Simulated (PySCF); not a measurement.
# C₆H₈S (SMILES CCc1cccs1): what the fields show

Input file:

```
{"job": {"kind": "nmr", "xc": "PBE0", "basis": "pcSseg-1", "pop": false}, "charge": 0, "multiplicity": 1}
C     -2.238400     0.390800     0.076100
C     -1.256500    -0.596300    -0.558200
C      0.156100    -0.208000    -0.284400
C      1.045300    -0.784600     0.566100
C      2.296800    -0.126000     0.599800
C      2.340800     0.947600    -0.225100
S      0.855400     1.176900    -1.062800
H     -3.263000     0.085900    -0.122700
H     -2.085600     1.386700    -0.333200
H     -2.089600     0.432700     1.152700
H     -1.428200    -0.626000    -1.637400
H     -1.429400    -1.597100    -0.156200
H      0.818300    -1.658000     1.151600
H      3.121900    -0.442700     1.212800
H      3.151700     1.626000    -0.401000
```

Run with:

```sh
OMP_NUM_THREADS=1 python probes_run.py task.json out
```

Geometry: GFN2-xTB, NEB image 0 of 0 to 8.

These are results of PBE0/pcSseg-1, SCF density, gas phase, non-relativistic in PySCF, not measurements.

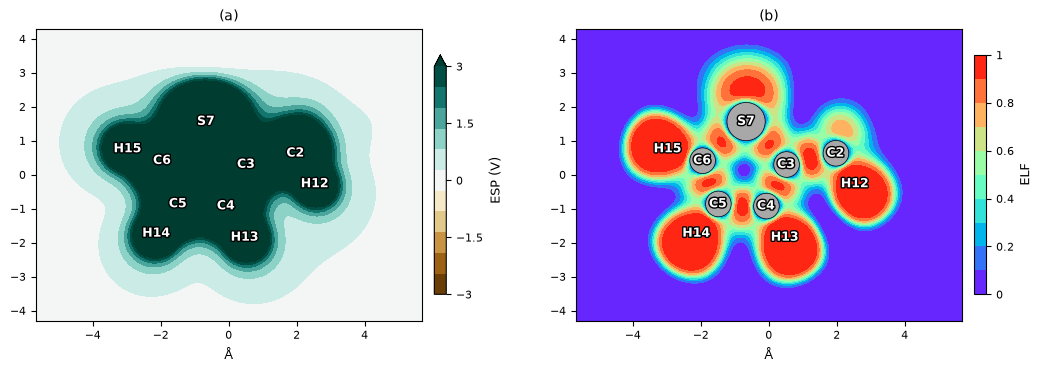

Figure 1. (a) electrostatic potential; (b) ELF on the plane of atoms C3, C4 and C5. Grey discs cover the atomic cores in the ELF map.

> Interpret the plot.

Atoms in the plane: C, S and H. C–C (1.35 Å): the ELF peaks at about 0.95 between the atoms: localised, covalent bonding. C–S (1.72 Å): the ELF peaks at about 0.90 between the atoms (a covalent bond). C–H (1.07 Å): the ELF climbs to about 1 towards the hydrogen, as it does in any bond to H (an ordinary covalent bond to hydrogen). C–C (1.41 Å): the ELF peaks at about 0.95 between the atoms; localised, covalent bonding. C–C (1.49 Å): the ELF peaks at about 0.95 between the atoms, as expected for localised, covalent bonding. The ELF also peaks beside S7, away from the bonds: lone-pair regions. The potential has no marked negative region in this plane.

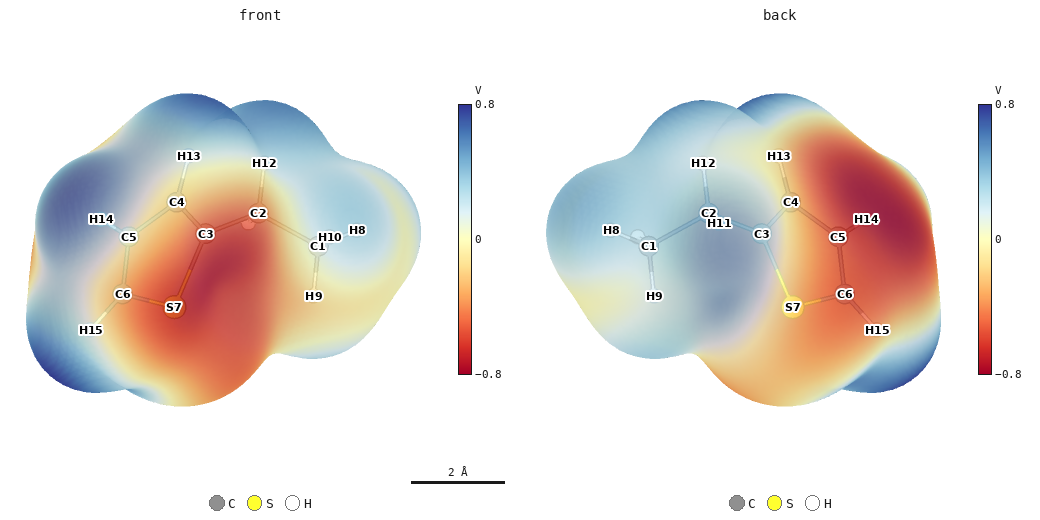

Figure 2. The electrostatic potential painted on the density surface at 0.001 e/bohr³, seen from the front and from behind; red is negative and blue positive.

> Which sites attract a positive test charge, and which a negative one?

A positive charge is drawn to the negative regions and a negative charge to the positive ones. The most negative region (about −0.8 V) lies over the π face of C3, C4, C5 and C6, the most positive (about +0.8 V) over H15.

> What dipole moment does the calculation give?

Its dipole moment is 0.71 D.

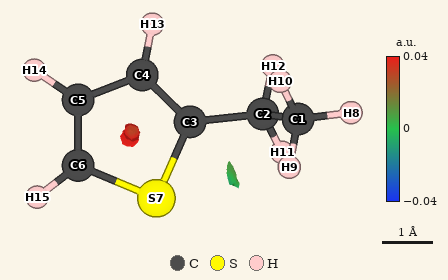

Figure 3. Non-covalent interaction (NCI) plot: the surface where the reduced density gradient is 0.5, for densities under 0.05 a.u., coloured by sign(λ₂)ρ; seen at a tilt.

> Which non-covalent interactions does the plot reveal?

- Between H9 and C1 on one side and S7 and C3 on the other: a weak contact (green)
- Inside the ring or cage of C3, C4, C5, C6 and S7: steric crowding (red)

Timing: the PBE0/pcSseg-1 NMR shielding run behind this (15 atoms in its input) took 23 s of wall time on one thread of Arm Neoverse V1, with a peak memory of 0.76 GiB. The host was shared with other jobs.
